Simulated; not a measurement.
# TaO2 monolayer (1T): a soft mode frozen in, part 2 of 3

Which phase does TaO2 monolayer (1T) fall into along its unstable mode, and how much energy does it gain?

DFT PBE, scalar-relativistic, plane waves, PAW.

So far, highest frequency on the path or at a solved wavevector (cm⁻¹): step 2 (phonons on a q mesh) 594. Also lowest frequency on the path (cm⁻¹): step 2 -321.

## (5) Energy along the mode, all amplitudes (two of the runs are shown above)

An imaginary frequency means negative curvature, so the energy should fall and then rise again as anharmonic terms take over.

This step gave:

```
depth at the lowest point sampled  : 7.791 meV/atom
largest atomic shift at that point : 0.08 Å
```

Table of energy from the parent by largest atomic shift:

```
largest atomic shift (Å)  energy from the parent (meV/atom)
                  0.0000                                  0
                  0.0400                              -4.17
                  0.0800                              -7.79
                  0.1400                               2.15
                  0.2200                               67.7
```

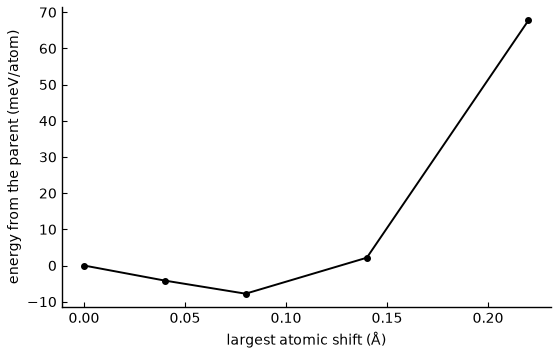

Energy from the parent against largest atomic shift.

Displacement at unit largest shift by atom:

```
atom  x (Å)   y (Å)   z (Å)   size
 Ta1  0.000   0.620   0.199  0.651
 Ta2  0.000  -0.620  -0.199  0.651
  O3  0.000  -0.740  -0.672  1.000
  O4  0.000   0.740   0.672  1.000
  O5  0.000   0.740   0.672  1.000
  O6  0.000  -0.740  -0.672  1.000
```

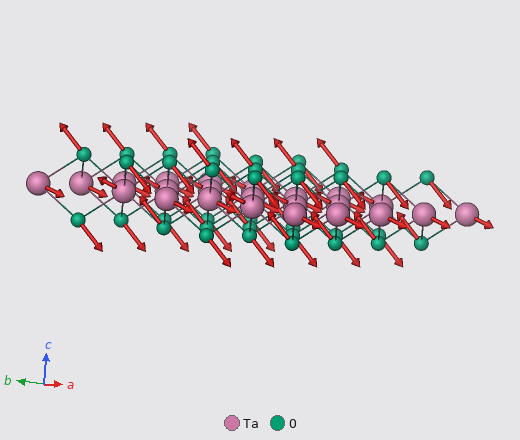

Displacement at unit largest shift as arrows, the longest 1.000 Å. 4×2×1 cells are drawn. Some periodic images of atoms are drawn too.

The lowest of the steps tried is at 0.08 Å, 7.79 meV/atom below the parent; the bottom of the well need not coincide with a step.

## (6) Relaxing from the distorted cell

Starting from the lowest point found, all atoms and the cell are let go, so that strain and other modes of the same symmetry can join in.

input.yaml reads:

```yaml
crystal:
  lattice:
    - [3.0429277057, 0.0, 0.0]
    - [-1.0e-10, 5.2705053901, 0.0]
    - [0.0, 0.0, 28.308]
  atoms:
    - { symbol: Ta, position: [0.5, 0.5094157251, 0.3538183726] }
    - { symbol: Ta, position: [0.0, -0.0094157251, 0.352695687] }
    - { symbol: O, position: [0.0, 0.3220952095, 0.3909371758] }
    - { symbol: O, position: [0.5, 0.8445714572, 0.3947364462] }
    - { symbol: O, position: [0.5, 0.1779047905, 0.3155768838] }
    - { symbol: O, position: [1.0, 0.6554285428, 0.3117776134] }
  periodic: [true, true, false]
kpoints:
  mp_grid: { grid: [12, 8, 1] }
hamiltonian:
  xc: pbe
scf:
  occupations: { method: methfessel_paxton, width: 0.15 }
output:
  forces: true
  stress: true
  eigenvalues: true
  write_density: true
  write_potential: true
  elf: true
  volumetric_format: npy
relax:
  adjacent_minimum: "off"
  f_tol: 0.002
  max_steps: 120
  cell: { stress_2d_tol: 0.005 }
```

The run is started by

```console
> dft run input.yaml --threads 8 --pin off --max-ram 14336MiB --backend cpu --events-out ev --progress --plain --runs-dir out
```

Numbers of over 12 decimals in the logs are rounded to 6 here.

Log:

```text
[...]
Crystal: 6 atoms, lattice volume = 453.997 Å³
Basis set: ecut = 420 eV, 8857 PW (Γ), exchange–correlation on 48×72×384 points (8 copies of the dense FFT grid, shifted against one another)
Bands: 31, of which v1, the nominal top of the filled ones, is band 25 counted from 1 (24 counted from 0)
Symmetry: 4 space group operations
[...]
k-points: 35 of 96
[...]
SCF iter   1: F=—  HF=-22138.206756 eV  |F-HF|=—  |Δ(HF+E_count)|=         —  Δρ=2.90e-3  dr2=2.50e-2  ethr=1.77e-3  ⟨swp⟩=11.9  Hψ=7930  notcnv=0
[...]
SCF iter   7: F=-22138.208813 eV  HF=-22138.208813 eV  |F-HF|=4.97e-7  |Δ(HF+E_count)|=   1.52e-6  S|Δr|=    0.00e0  Δρ=2.96e-6  dr2=4.92e-8  ethr=2.00e-10  ⟨swp⟩=30.3  Hψ=15131  notcnv=0
SCF 1 converged in 7 iterations: F = -22138.208813 eV  dr2 = 4.92e-8
[...]
relax step   1: F+E_penalty+E_count = -22138.20881304 eV  Δ(F+E_penalty+E_count) = +0.000e0 eV  max|allowed force component| = 5.879e-1 eV/Å  Δτ_max = 0.0000 Å  P = -0.061 N/m  Ω = 453.997 Å³  fix = [c, alpha, beta]  reactions: c +0.000 N/m; alpha +0.000 N/m/rad  (7 SCF iters, dr2 threshold 1.00e-7 eV, accepted)
Crystal: 6 atoms, lattice volume = 457.108 Å³
Basis set: ecut = 420 eV, 8917 PW (Γ), exchange–correlation on 48×72×384 points (8 copies of the dense FFT grid, shifted against one another)
[...]
iter 1 solved again at ethr=3.59e-5 eV; its pass at ethr=3.10e-3 eV (dr2=1.79e-2 eV) is discarded
[...]
SCF iter   6: F=-22138.237801 eV  HF=-22138.237800 eV  |F-HF|=1.03e-6  |Δ(HF+E_count)|=   1.19e-5  S|Δr|=    0.00e0  Δρ=1.02e-5  dr2=5.26e-7  ethr=1.20e-9  ⟨swp⟩=26.0  Hψ=16571  notcnv=0
SCF 2 converged in 6 iterations: F = -22138.237801 eV  dr2 = 5.26e-7
relax step   2: F+E_penalty+E_count = -22138.23780132 eV  Δ(F+E_penalty+E_count) = -2.899e-2 eV  max|allowed force component| = 2.341e-1 eV/Å  Δτ_max = 0.0323 Å  P = +0.036 N/m  Ω = 457.108 Å³  energy of the carried Pulay correction = -2.171e-3 eV  fix = [c, alpha, beta]  reactions: c +0.000 N/m; alpha +0.000 N/m/rad  (6 SCF iters, dr2 threshold 6.00e-7 eV, accepted)
Crystal: 6 atoms, lattice volume = 459.314 Å³
Basis set: ecut = 420 eV, 8965 PW (Γ), exchange–correlation on 48×72×384 points (8 copies of the dense FFT grid, shifted against one another)
[...]
SCF iter   7: F=-22138.267376 eV  HF=-22138.267374 eV  |F-HF|=1.25e-6  |Δ(HF+E_count)|=   3.60e-6  S|Δr|=    0.00e0  Δρ=6.76e-6  dr2=1.50e-7  ethr=1.20e-9  ⟨swp⟩=28.9  Hψ=15651  notcnv=0
SCF 3 converged in 7 iterations: F = -22138.267376 eV  dr2 = 1.50e-7
relax step   3: F+E_penalty+E_count = -22138.26737553 eV  Δ(F+E_penalty+E_count) = -2.957e-2 eV  max|allowed force component| = 2.902e-1 eV/Å  Δτ_max = 0.0393 Å  P = +0.200 N/m  Ω = 459.314 Å³  energy of the carried Pulay correction = -3.701e-3 eV  fix = [c, alpha, beta]  reactions: c +0.000 N/m; alpha -0.000 N/m/rad  (7 SCF iters, dr2 threshold 6.00e-7 eV, accepted)
[... from here on, the SCF cycles and remarks between the steps are left out ...]
relax step   4: F+E_penalty+E_count = -22137.61566472 eV  Δ(F+E_penalty+E_count) = +6.517e-1 eV  max|allowed force component| = 4.113e0 eV/Å  Δτ_max = 0.1960 Å  P = +0.074 N/m  Ω = 472.685 Å³  energy of the carried Pulay correction = -1.282e-2 eV  fix = [c, alpha, beta]  (7 SCF iters, dr2 threshold 6.00e-7 eV, rejected (line search))
relax step   5: F+E_penalty+E_count = -22138.28448505 eV  Δ(F+E_penalty+E_count) = -1.711e-2 eV  max|allowed force component| = 2.456e-1 eV/Å  Δτ_max = 0.0206 Å  P = +0.145 N/m  Ω = 461.135 Å³  energy of the carried Pulay correction = -4.960e-3 eV  fix = [c, alpha, beta]  reactions: c +0.000 N/m; alpha -0.000 N/m/rad  (14 SCF iters, accepted)
relax step   6: F+E_penalty+E_count = -22138.26510844 eV  Δ(F+E_penalty+E_count) = +1.938e-2 eV  max|allowed force component| = 3.684e-1 eV/Å  Δτ_max = 0.0590 Å  P = -0.185 N/m  Ω = 466.065 Å³  energy of the carried Pulay correction = -8.340e-3 eV  fix = [c, alpha, beta]  (7 SCF iters, dr2 threshold 6.00e-7 eV, rejected (line search))
relax step   7: F+E_penalty+E_count = -22138.29737257 eV  Δ(F+E_penalty+E_count) = -1.289e-2 eV  max|allowed force component| = 1.698e-1 eV/Å  Δτ_max = 0.0205 Å  P = -0.006 N/m  Ω = 462.580 Å³  energy of the carried Pulay correction = -5.954e-3 eV  fix = [c, alpha, beta]  reactions: c +0.000 N/m; alpha +0.000 N/m/rad  (12 SCF iters, accepted)
relax step   8: F+E_penalty+E_count = -22138.29800649 eV  Δ(F+E_penalty+E_count) = -6.339e-4 eV  max|allowed force component| = 1.267e-1 eV/Å  Δτ_max = 0.0243 Å  P = -0.029 N/m  Ω = 462.807 Å³  energy of the carried Pulay correction = -6.110e-3 eV  fix = [c, alpha, beta]  reactions: c -0.000 N/m; alpha -0.000 N/m/rad  (5 SCF iters, dr2 threshold 6.00e-7 eV, accepted)
relax step   9: F+E_penalty+E_count = -22138.30168572 eV  Δ(F+E_penalty+E_count) = -3.679e-3 eV  max|allowed force component| = 5.731e-2 eV/Å  Δτ_max = 0.0133 Å  P = +0.063 N/m  Ω = 462.818 Å³  energy of the carried Pulay correction = -6.118e-3 eV  fix = [c, alpha, beta]  reactions: c -0.000 N/m; alpha +0.000 N/m/rad  (5 SCF iters, dr2 threshold 6.00e-7 eV, accepted)
relax step  10: F+E_penalty+E_count = -22138.30153314 eV  Δ(F+E_penalty+E_count) = +1.526e-4 eV  max|allowed force component| = 7.181e-2 eV/Å  Δτ_max = 0.0085 Å  P = -0.209 N/m  Ω = 463.572 Å³  energy of the carried Pulay correction = -6.636e-3 eV  fix = [c, alpha, beta]  reactions: c +0.000 N/m; alpha +0.000 N/m/rad  (5 SCF iters, dr2 threshold 2.05e-7 eV, accepted)
relax step  11: F+E_penalty+E_count = -22138.30270931 eV  Δ(F+E_penalty+E_count) = -1.176e-3 eV  max|allowed force component| = 2.590e-2 eV/Å  Δτ_max = 0.0061 Å  P = -0.008 N/m  Ω = 462.858 Å³  energy of the carried Pulay correction = -6.146e-3 eV  fix = [c, alpha, beta]  reactions: c -0.000 N/m; alpha -0.000 N/m/rad  (4 SCF iters, dr2 threshold 3.22e-7 eV, accepted)
relax step  12: F+E_penalty+E_count = -22138.30277135 eV  Δ(F+E_penalty+E_count) = -6.203e-5 eV  max|allowed force component| = 1.911e-2 eV/Å  Δτ_max = 0.0019 Å  P = +0.018 N/m  Ω = 462.820 Å³  energy of the carried Pulay correction = -6.119e-3 eV  fix = [c, alpha, beta]  reactions: c +0.000 N/m; alpha +0.000 N/m/rad  (4 SCF iters, dr2 threshold 4.19e-8 eV, accepted)
relax step  13: F+E_penalty+E_count = -22138.30277486 eV  Δ(F+E_penalty+E_count) = -3.510e-6 eV  max|allowed force component| = 5.306e-4 eV/Å  Δτ_max = 0.0004 Å  P = -0.003 N/m  Ω = 462.836 Å³  energy of the carried Pulay correction = -6.130e-3 eV  fix = [c, alpha, beta]  reactions: c -0.000 N/m; alpha +0.000 N/m/rad  (4 SCF iters, dr2 threshold 2.28e-8 eV, accepted)
relax step  14: F+E_penalty+E_count = -22138.30278200 eV  Δ(F+E_penalty+E_count) = -7.141e-6 eV  max|allowed force component| = 1.214e-4 eV/Å  Δτ_max = 0.0001 Å  P = +0.000 N/m  Ω = 462.825 Å³  energy of the carried Pulay correction = -6.123e-3 eV  fix = [c, alpha, beta]  reactions: c -0.000 N/m; alpha -0.000 N/m/rad  (4 SCF iters, dr2 threshold 7.59e-11 eV, accepted)
relax step  15: F+E_penalty+E_count = -22138.30976656 eV  Δ(F+E_penalty+E_count) = -6.985e-3 eV  max|allowed force component| = 3.854e-4 eV/Å  Δτ_max = 0.0000 Å  P = +0.088 N/m  Ω = 462.825 Å³  fix = [c, alpha, beta]  reactions: c +0.000 N/m; alpha -0.000 N/m/rad  stress off target by 9.08e-2 N/m on what of the cell is left free  SCF on the basis re-selected at this cell (its energy is not comparable with the rows above)  (8 SCF iters)
relax step  16: F+E_penalty+E_count = -22138.30953841 eV  Δ(F+E_penalty+E_count) = +2.281e-4 eV  max|allowed force component| = 2.814e-3 eV/Å  Δτ_max = 0.0008 Å  P = +0.002 N/m  Ω = 463.210 Å³  energy of the carried Pulay correction = -2.638e-4 eV  fix = [c, alpha, beta]  reactions: c +0.000 N/m; alpha -0.000 N/m/rad  (5 SCF iters, dr2 threshold 1.35e-8 eV, accepted)
relax step  17: F+E_penalty+E_count = -22138.30954427 eV  Δ(F+E_penalty+E_count) = -5.852e-6 eV  max|allowed force component| = 2.789e-4 eV/Å  Δτ_max = 0.0002 Å  P = -0.001 N/m  Ω = 463.202 Å³  energy of the carried Pulay correction = -2.586e-4 eV  fix = [c, alpha, beta]  reactions: c +0.000 N/m; alpha +0.000 N/m/rad  (5 SCF iters, dr2 threshold 4.95e-10 eV, accepted)
[...]
SCF iter   7: F=-22138.309765 eV  HF=-22138.309765 eV  |F-HF|=2.55e-11  |Δ(HF+E_count)|=  6.55e-11  S|Δr|=    0.00e0  Δρ=3.91e-9  dr2=5.62e-14  ethr=1.00e-12  ⟨swp⟩=14.7  Hψ=7475  notcnv=0
SCF 18 converged in 7 iterations: F = -22138.309765 eV  dr2 = 5.62e-14
relax step  18: F+E_penalty+E_count = -22138.30976496 eV  Δ(F+E_penalty+E_count) = -2.207e-4 eV  max|allowed force component| = 2.763e-4 eV/Å  Δτ_max = 0.0000 Å  P = +0.001 N/m  Ω = 463.202 Å³  fix = [c, alpha, beta]  reactions: c +0.000 N/m; alpha -0.000 N/m/rad  stress off target by 8.28e-4 N/m on what of the cell is left free  SCF on the basis re-selected at this cell (its energy is not comparable with the rows above)  (7 SCF iters)
[...]
WARN: The output density's exchange-correlation potential varies sharply where the density is thin. Do not read a vacuum level from v_tot or v_xc, or from such a field of the output density. On a cell that repeats whose density bears no net charge and no dipole along the vacuum's axis use v_es (v_loc + v_h of the components); under efield.dipole_correction with no amplitude use v_es + v_field, which holds any externa [...]
SCF converged after 7 iterations
[...]
Free energy (F): -22138.309765 eV
[...]
Internal energy: -22138.308469 eV  (E = F + TS)
E sigma→0 (E₀):  -22138.309441 eV
Entropy (-TS):   -0.001296 eV (-0.216 meV/atom)
Fermi energy:    -5.340467 eV
Step filling:    the computed levels leave a gap of 0.0059 eV = 0.0 smearing widths at the electron count; against every level under it full and every level over it empty, smearing changes F+E_penalty+E_count by -2.769 meV and its σ→0 estimate by -2.445 meV
[...]
--- Forces (eV/Å), atoms counted from 1 ---
  atom   1  Ta    -0.00000000     0.00003937    -0.00015189
  atom   2  Ta     0.00000000    -0.00003937     0.00015189
  atom   3  O      0.00000000    -0.00001718    -0.00027632
  atom   4  O      0.00000000    -0.00012865    -0.00026429
  atom   5  O     -0.00000000     0.00001718     0.00027632
  atom   6  O     -0.00000000     0.00012865     0.00026429
  max |Σ_I F_I| component: 5.42e-20 eV/Å
--- 2D stress c σ (N/m, compression-positive) ---
        0.000828       0.000000      -0.000000
        0.000000       0.000449       0.000000
       -0.000000       0.000000       0.000000
  P = ½ c Tr σ = 0.0006 N/m
--- Band table (eV; the first three rows and the last of 35) ---
  k-point 0: bands = [... 21 lower, -9.0614, -8.9217, -8.7931, -5.0993, -4.8082, -4.2038, -3.3240, -2.8564, ... 2 higher]
  k-point 1: bands = [... 21 lower, -9.0279, -8.9221, -8.8120, -5.1272, -4.7876, -4.1867, -3.4763, -2.7798, ... 2 higher]
  k-point 2: bands = [... 21 lower, -9.1197, -8.8607, -8.7038, -5.1732, -4.7442, -4.1641, -3.7319, -2.5635, ... 2 higher]
  k-point 34: bands = [... 21 lower, -9.7106, -9.1084, -9.1084, -5.5298, -5.5298, -2.7625, -2.7625, -2.0060, ... 2 higher]
--- Relaxed structure (16 steps of the walk, 14 accepted, 2 SCFs on fresh bases) ---
  F+E_penalty+E_count = -22138.30976496 eV   max|allowed force component| = 2.763e-4 eV/Å   (the final SCF, on the basis selected at the relaxed cell)
  cell:  # Å, volume = 463.2024 Å³
    - [3.070766, 2.9131604381272524e-11, 0]
    - [-5.0551341337469903e-11, 5.328622, 0]
    - [0, 0, 28.308]
  atoms:
    - { symbol: Ta, position: [0.5, 0.521503, 0.352764] }
    - { symbol: Ta, position: [-2.4151342760921624e-19, -0.021503, 0.353750] }
    - { symbol: O, position: [2.043040664118108e-19, 0.332320, 0.387136] }
    - { symbol: O, position: [0.5, 0.860671, 0.395216] }
    - { symbol: O, position: [0.5, 0.167680, 0.319378] }
    - { symbol: O, position: [1.000000, 0.639329, 0.311298] }
```

Run time: 91 s. Hardware: 8 threads of Arm Neoverse V2, shared host; peak memory 1.4 GiB; 12 min of CPU time.

The steps of the relaxation:

```
step  energy less that of the first step (eV)  largest force component (eV/Å)  volume (Å³)
   1                                   0.0000                          0.5879       454.00
   2                                  -0.0290                          0.2341       457.11
   3                                  -0.0586                          0.2902       459.31
   4                                   0.5931                          4.1134       472.69
   5                                  -0.0757                          0.2456       461.14
   6                                  -0.0563                          0.3684       466.07
   7                                  -0.0886                          0.1698       462.58
   8                                  -0.0892                          0.1267       462.81
   9                                  -0.0929                          0.0573       462.82
  10                                  -0.0927                          0.0718       463.57
  11                                  -0.0939                          0.0259       462.86
  12                                  -0.0940                          0.0191       462.82
  13                                  -0.0940                          0.0005       462.84
  14                                  -0.0940                          0.0001       462.83
 15*                                  -0.1010                          0.0004       462.83
  16                                  -0.1007                          0.0028       463.21
  17                                  -0.1007                          0.0003       463.20
 18*                                  -0.1010                          0.0003       463.20
```

Relaxation steps marked * repeat the geometry before them on a plane-wave basis chosen anew for their cell, so energy and pressure can jump there. Relaxation steps 4, 6 were tried and not accepted.

The run keeps the 4 symmetry operations that it works with, so distortions that break them were not tested.

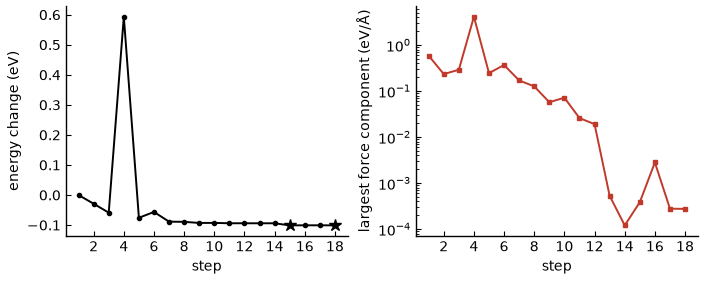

Energy and largest force along the relaxation. Stars mark steps on a basis chosen anew.

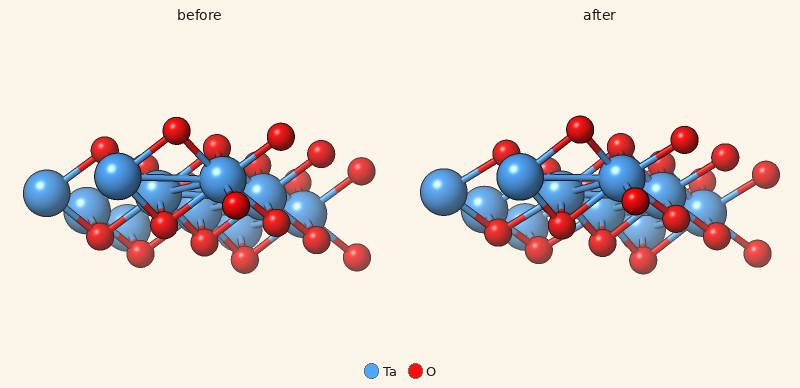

The structure before and after the relaxation, drawn at the same scale.

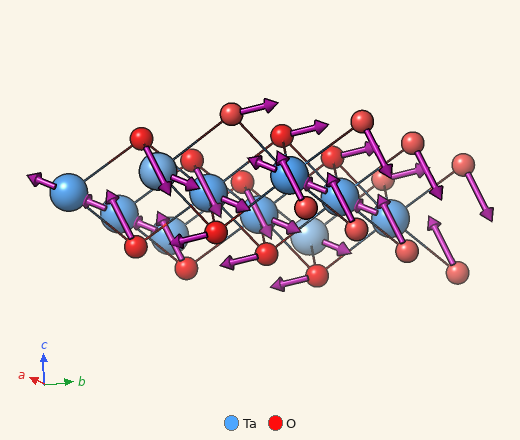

Displacements in the relaxation, exaggerated, measured against the changing cell; the longest in the cell stands for 0.12 Å. 2×1×1 cells are drawn. Some periodic images of atoms are drawn too.

```
cell as run  before  after  change
      a (Å)   3.043  3.071  +0.9 %
      b (Å)   5.271  5.329  +1.1 %
```

The atoms that moved most (Å, along periodic axes as changes of fractional coordinates times the final cell, across vacuum about the mean position):

```
atom     dx      dy      dz  length
  O3  0.000   0.054  -0.108   0.121
  O5  0.000  -0.054   0.108   0.121
  O6  0.000  -0.086  -0.014   0.087
  O4  0.000   0.086   0.014   0.087
 Ta2  0.000  -0.064   0.030   0.071
 Ta1  0.000   0.064  -0.030   0.071
```

The relaxed structure:

```xyz
6
Lattice="3.0708 0.0000 0.0000 0.0000 5.3286 0.0000 0.0000 0.0000 28.3080" Properties=species:S:1:pos:R:3
Ta    1.5354    2.7789    9.9861
Ta    0.0000   -0.1146   10.0139
O     0.0000    1.7708   10.9590
O     1.5354    4.5862   11.1878
O     1.5354    0.8935    9.0410
O     3.0708    3.4067    8.8122
```

This step gave:

```yaml
area_per_atom: 2.727 Å²
```

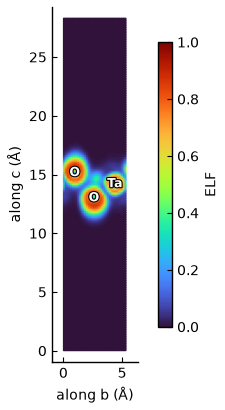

ELF in the bc plane at fractional x = 0.000, with atoms of Ta and O within 0.2 Å of it. It is the smooth field of the valence electrons, not physical close to the nuclei. The map starts off the cell's origin, so that atoms lie inside it.

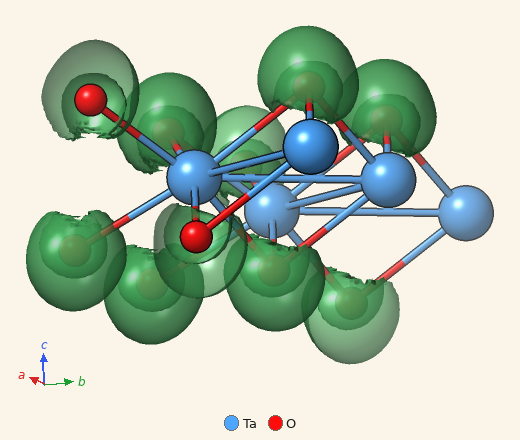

Surface of ELF = 0.79. 2×1×1 cells are drawn.

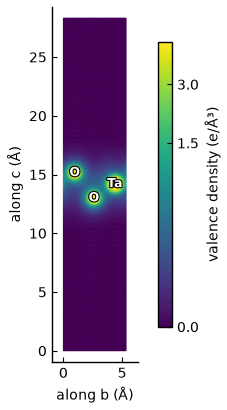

Valence density in the bc plane at fractional x = 0.000, with atoms of Ta and O within 0.2 Å of it. It is the smooth field of the valence electrons, not physical close to the nuclei. The map starts off the cell's origin, so that atoms lie inside it. The colour scale is stretched toward low values.

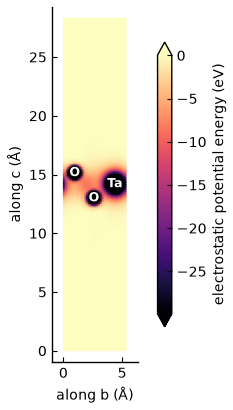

Electrostatic potential energy in the bc plane at fractional x = 0.000, with atoms of Ta and O within 0.2 Å of it. With pseudopotentials it is smooth inside the atoms' cores, unlike the true potential. The map starts off the cell's origin, so that atoms lie inside it.

The distorted start has space group P2_1/m; the relaxation ends in P2_1/m.

## (7) The new phase in its own primitive cell

The relaxed structure is symmetrised, reduced to its primitive cell and relaxed tightly, as its phonons need.

input.yaml reads:

```yaml
crystal:
  lattice:
    - [3.0707655513, 0.0, 0.0]
    - [-1.0e-10, 5.328622352, 0.0]
    - [0.0, 0.0, 28.308]
  atoms:
    - { symbol: Ta, position: [0.5, 0.5215025697, 0.3527642714] }
    - { symbol: Ta, position: [0.0, -0.0215025697, 0.3537497882] }
    - { symbol: O, position: [0.0, 0.3323198645, 0.3871358565] }
    - { symbol: O, position: [0.5, 0.8606708508, 0.3952164912] }
    - { symbol: O, position: [0.5, 0.1676801355, 0.3193782031] }
    - { symbol: O, position: [1.0, 0.6393291492, 0.3112975684] }
  periodic: [true, true, false]
kpoints:
  mp_grid: { grid: [12, 8, 1] }
hamiltonian:
  xc: pbe
scf:
  occupations: { method: methfessel_paxton, width: 0.15 }
output:
  forces: true
  stress: true
  eigenvalues: true
relax:
  adjacent_minimum: "off"
  f_tol: 0.001
  max_steps: 60
  cell: { stress_2d_tol: 0.002 }
```

Log:

```text
[...]
Crystal: 6 atoms, lattice volume = 463.202 Å³
Basis set: ecut = 420 eV, 9037 PW (Γ), exchange–correlation on 48×72×384 points (8 copies of the dense FFT grid, shifted against one another)
Bands: 31, of which v1, the nominal top of the filled ones, is band 25 counted from 1 (24 counted from 0)
Symmetry: 4 space group operations
[...]
k-points: 35 of 96
[...]
- [3.0707655513, 2.881387860173132e-11, 0.0]
    - [-4.9999999999999995e-11, 5.328622352, 0.0]
    - [0.0, 0.0, 28.308]
  atoms:
    - { symbol: Ta, position: [0.5, 0.5215025697, 0.3527642714] }
    - { symbol: Ta, position: [0, -0.021503, 0.353750] }
    - { symbol: O, position: [0, 0.3323198645, 0.387136] }
    - { symbol: O, position: [0.5, 0.8606708508, 0.395216] }
    - { symbol: O, position: [0.5, 0.1676801355, 0.3193782031] }
    - { symbol: O, position: [1.0, 0.639329, 0.3112975684] }
[key lines of the parts left out:]
SCF converged after 8 iterations
Free energy (F): -22138.309765 eV
Fermi energy:    -5.340467 eV
P = ½ c Tr σ = 0.0006 N/m
```

Elapsed: 11 s, on 8 threads; peak memory 1.4 GiB.

Little changed from the start: no atom moved by 0.005 Å and no cell edge by 0.1 %.

The largest force component left is 0.28 meV/Å, within the tolerances set.

(Continued in part 3 of 3.)

[Logs are printed without paths, hosts, clocks, repeated set-up lines and the standing remarks that a program may print on its own settings, such as how far it seeks lower states.]

[Hosts, paths, dates, database ids (printed as entryN), source tags and the programs' standing remarks are cut or masked in the printed files.]
